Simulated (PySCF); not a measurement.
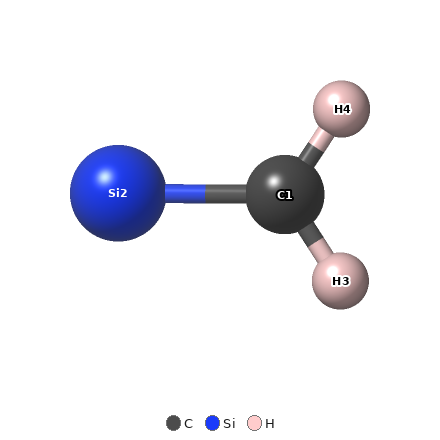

CH₂Si (silylidene), SMILES C=[Si]. Vertical core-electron binding energies by ΔSCF (SCAN, pcX-2 on the ionised atom, pcseg-1 elsewhere, spin-free X2C; PySCF 2.14.0, at a GFN2-xTB geometry (no frequency check)), gas phase, against the vacuum level. One atom of each kind was ionised; within a panel, areas follow the number of like atoms and 2j + 1 (2p levels are split by first-order spin-orbit coupling, an approximation), each panel is scaled alone, Gaussians of 0.6 eV full width. Only the regions named are shown.

Q: Predict the Si 2p, C 1s and Si 1s photoelectron lines.

A:
| level | atoms | binding energy (eV) |
| --- | --- | --- |
| Si 2p1/2 | Si2 | 108.5 |
| Si 2p3/2 | Si2 | 107.8 |
| C 1s | C1 | 289.3 |
| Si 1s | Si2 | 1847.6 |

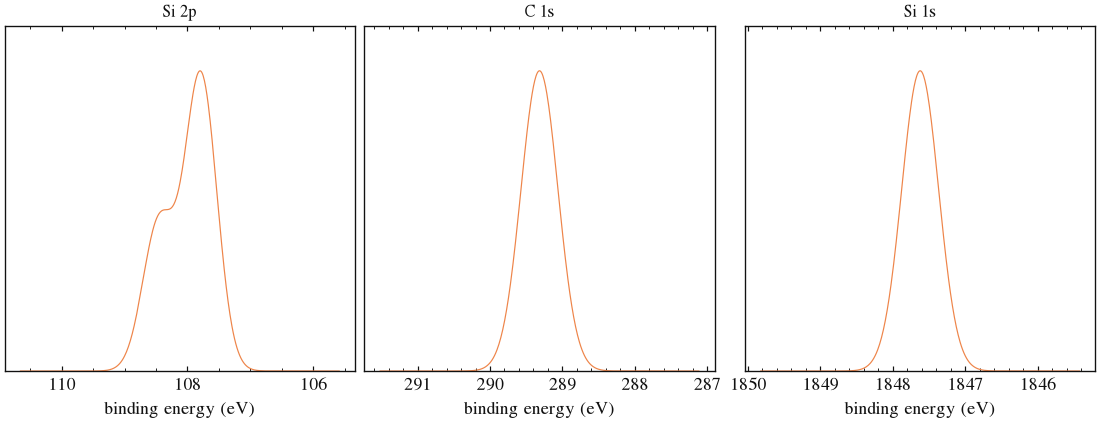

Caveats: the tight-binding geometry is rougher than a DFT one and adds to the error.

The PySCF run behind this (4 atoms in its input) took 8.3 s of wall time on one thread (processor not recorded).
